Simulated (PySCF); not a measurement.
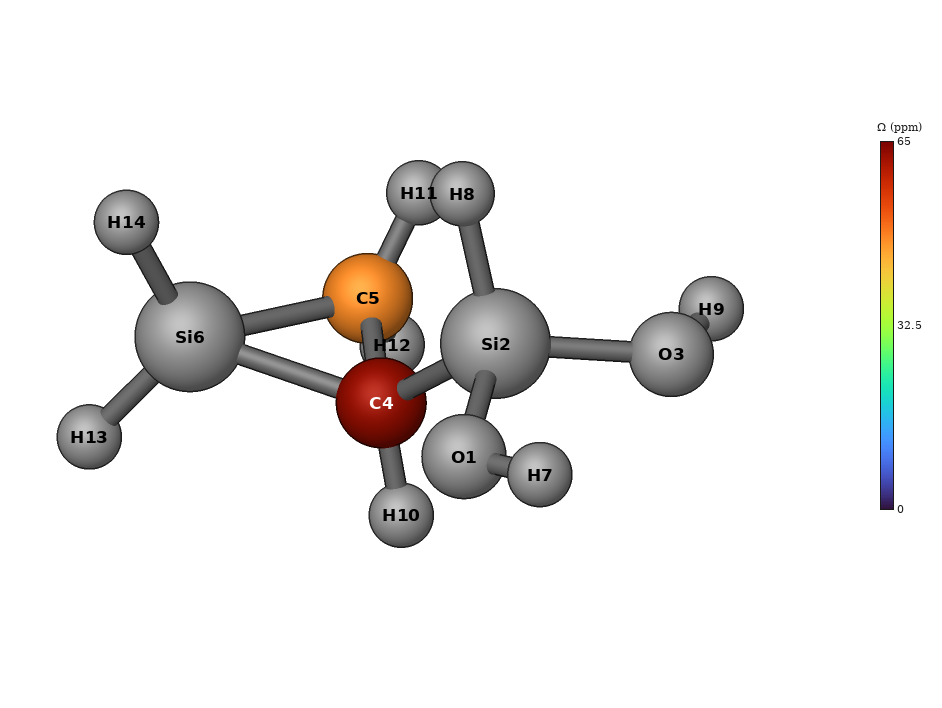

The C atoms are coloured by the span of their shielding tensor. The geometry was computed by an optimisation with GFN2-xTB. No frequency run is at hand to confirm it as a minimum. Method: GIAO PBE0/pcSseg-1 NMR shielding, non-relativistic, gas phase (PySCF 2.14.0). Principal shieldings σ11 ≤ σ22 ≤ σ33, span Ω = σ33 − σ11, skew κ = 3(σiso − σ22)/Ω.

> Which C atom has the most anisotropic shielding?

C4, with a span of 62 ppm.

Give the shielding tensors of the C atoms.

```csv
atom,σ11,σ22,σ33,σiso,Ω,κ
C4,162.9,185.4,225.3,191.2,62.4,0.28
C5,172.8,194.2,220.3,195.8,47.6,0.10
```

Shieldings and span in ppm.

The geometry is semi-empirical. Around Si such bond lengths and angles can be off by a tenth of an ångström or more and by several degrees, and values that hang on the shape move with them.

The PBE0/pcSseg-1 NMR shielding run behind this (14 atoms in its input) needed 16 s of wall time on one thread of Arm Neoverse V2, with a peak memory of 0.72 GiB. The host was shared with other jobs, which can slow a run.
